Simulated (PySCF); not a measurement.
# doublet [S2F2]+: levels of theory compared

Aim: a comparison of 6 runs (UHF/3-21G, UB3LYP/6-31G*, U-wB97M-V/6-311+G**, U-wB97X/6-311+G**, UB2PLYP/6-311+G**, USCS-MP2/6-311+G**) of doublet [S2F2]+. The job is set up through a Python script.

The calculation is run with PySCF 2.14.0.

2 further runs of the same task are left out: 2 set aside as unsound or not needed.

### 1 Starting point

[S2F2]+ has 4 atoms, charge +1, and is taken as a doublet. SMILES of the parent species: `FSSF`. The coordinates come from a GFN2-xTB relaxation. That shape belongs to the parent species and isn't relaxed for this state.

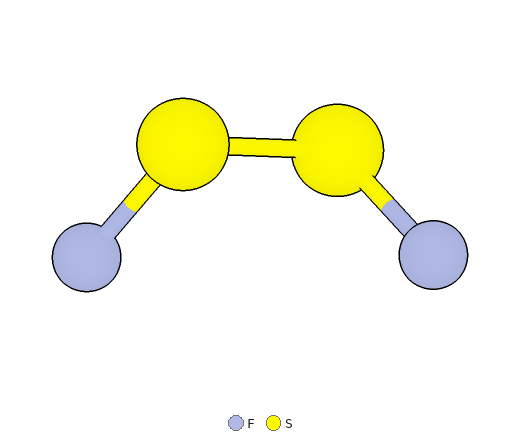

The structure, seen from a chosen angle (fluorine light blue, sulfur yellow).

### 2 A single-point energy at UHF/3-21G (run 1)

input.xyz

```xyz
4
F2S2
F     -1.807340    -0.221690    -0.627860
S     -0.459150     0.805490    -0.623660
S      1.055580    -0.303530    -0.217800
F      1.210900    -0.280260     1.469320
```

run.py

```python
from pyscf import gto

mol = gto.M(
    atom='input.xyz',
    max_memory=1860,
    basis='3-21g',
    charge=1,
    verbose=3,
    spin=1,
)

hf = mol.UHF()
hf.conv_tol = 1e-10
hf.kernel()
if not hf.converged:
    hf = hf.newton().run(hf.mo_coeff, hf.mo_occ)

energy = hf.e_tot
print('E(%s) = %.9f' % ('HF', energy))
```

On the command line:

```bash
$ OMP_NUM_THREADS=1 python run.py
```

Standard output:

```text
converged SCF energy = -988.386473391031  <S^2> = 0.82052295  2S+1 = 2.0693216
E(HF) = -988.386473391
```

Wall time 1.2 s (1 thread of Intel Xeon Platinum 8259CL at 2.50GHz (Skylake/Cascade Lake), shared host); peak memory 0.12 GiB.

### 3 The energy at UB3LYP/6-31G(d) (spherical functions) (run 2)

mol.xyz

```xyz
4
F2S2
F     -1.807340    -0.221690    -0.627860
S     -0.459150     0.805490    -0.623660
S      1.055580    -0.303530    -0.217800
F      1.210900    -0.280260     1.469320
```

run.py

```python
from pyscf import gto, dft

molecule = gto.M(
    atom='mol.xyz',
    charge=1,
    max_memory=1860,
    spin=1,
    basis='6-31g*',
    verbose=3,
)

ks = dft.UKS(molecule, xc='b3lyp')
ks.conv_tol = 1e-10
ks.grids.level = 5
ks.kernel()
if not ks.converged:
    ks = ks.newton().run(ks.mo_coeff, ks.mo_occ)

e_final = ks.e_tot
print(f'total energy: {e_final:.8f} hartree')
```

On the command line:

```bash
$ OMP_NUM_THREADS=1 python run.py
```

Standard output:

```text
WARN: HOMO -0.294723864711124 >= LUMO -0.294723864711127

converged SCF energy = -995.594589123905  <S^2> = 0.76594555  2S+1 = 2.0158825
total energy: -995.59458912 hartree
```

Wall time 26 s (1 thread of Intel Xeon Platinum 8259CL at 2.50GHz (Skylake/Cascade Lake), shared host); peak memory 0.35 GiB.

Run 3 isn't shown in full; the table further down has it.

### 4 A single-point energy at U-wB97X/6-311+G(d,p) (run 4)

input.py

```python
from pyscf import gto, dft

mol = gto.Mole()
mol.atom = [
    ('F', (-1.807340, -0.221690, -0.627860)),
    ('S', (-0.459150, 0.805490, -0.623660)),
    ('S', (1.055580, -0.303530, -0.217800)),
    ('F', (1.210900, -0.280260, 1.469320)),
]
mol.basis = '6-311+g**'
mol.max_memory = 1860
mol.verbose = 3
mol.charge = 1
mol.spin = 1
mol.build()

myscf = dft.UKS(mol)
myscf.xc = 'wb97x'
myscf.grids.level = 5
myscf.conv_tol = 1e-10
myscf.kernel()
if not myscf.converged:
    myscf = myscf.newton().run(myscf.mo_coeff, myscf.mo_occ)

energy = myscf.e_tot
print('Final energy', energy)
```

On the command line:

```bash
$ OMP_NUM_THREADS=1 python input.py
```

Standard output:

```text
WARN: HOMO -0.319384897610502 >= LUMO -0.319384897610506

converged SCF energy = -995.616775842988  <S^2> = 0.77903551  2S+1 = 2.0288278
Final energy -995.6167758429883
```

Run time: 71 s. Hardware: 1 thread of Intel Xeon Platinum 8259CL at 2.50GHz (Skylake/Cascade Lake), shared host; peak memory 0.54 GiB.

Run 5 isn't shown in full; the table further down has it.

### 5 The energy at USCS-MP2/6-311+G(d,p) (run 6)

input.py

```python
from pyscf import gto, mp

mol = gto.Mole()
mol.atom = '''
F   -1.807340  -0.221690  -0.627860
S   -0.459150   0.805490  -0.623660
S    1.055580  -0.303530  -0.217800
F    1.210900  -0.280260   1.469320
'''
mol.basis = '6-311+g**'
mol.max_memory = 1860
mol.charge = 1
mol.verbose = 3
mol.spin = 1
mol.build()

myscf = mol.UHF()
myscf.conv_tol = 1e-10
myscf.kernel()
if not myscf.converged:
    myscf = myscf.newton().run(myscf.mo_coeff, myscf.mo_occ)

pt = mp.MP2(myscf, frozen=12).run()
e_tot = myscf.e_tot + 1.2 * pt.e_corr_os + pt.e_corr_ss / 3
print('E = %.10f Eh' % e_tot)
```

On the command line:

```bash
$ OMP_NUM_THREADS=1 python input.py
```

Standard output:

```text
converged SCF energy = -993.515816478183  <S^2> = 0.83746908  2S+1 = 2.0856357
E(UMP2) = -994.198282827519  E_corr = -0.682466349335734
E(SCS-UMP2) = -994.176576909646  E_corr = -0.66076043146332
E = -994.1765769096 Eh
```

Wall time 7.5 s (1 thread of Intel Xeon Platinum 8259CL at 2.50GHz (Skylake/Cascade Lake), shared host); peak memory 0.29 GiB.

### 6 All runs side by side

```csv
run,level,integration grid,nlc grid,energy (Eh),HOMO energy (eV),LUMO energy (eV),⟨S²⟩,wall time
1,UHF/3-21G,–,–,-988.386473,-18.22,-10.36,0.821,1.2 s
2,UB3LYP/6-31G* (spherical functions),5,–,-995.594589,-15.15,-13.53,0.766,26 s
3,U-wB97M-V/6-311+G**,5,1,-995.591300,-17.88,-11.69,0.767,4.9 min
4,U-wB97X/6-311+G**,5,–,-995.616776,-17.97,-11.63,0.779,71 s
5,UB2PLYP/6-311+G**,5,–,-995.273977,-16.69,-12.43,0.793,41 s
6,USCS-MP2/6-311+G**,–,–,-994.176577,-18.14,-10.01,0.837,7.5 s
```

### 7 Outcome

| quantity | value |
| --- | --- |
| run 6: total energy | -994.17658 Eh |
| run 6: HOMO energy (Hartree–Fock orbitals) (highest over α and β) | -18.14 eV |
| run 6: LUMO energy (Hartree–Fock orbitals) (lowest over α and β) | -10.01 eV |
| run 6: correlation energy (12 core orbitals frozen) | -660.8 mEh |
| run 6: ⟨S²⟩ of the reference determinant | 0.837 |

What this shows: Totals of different functionals can't be ranked against each other. All runs together took 7.3 min, the longest 4.9 min.
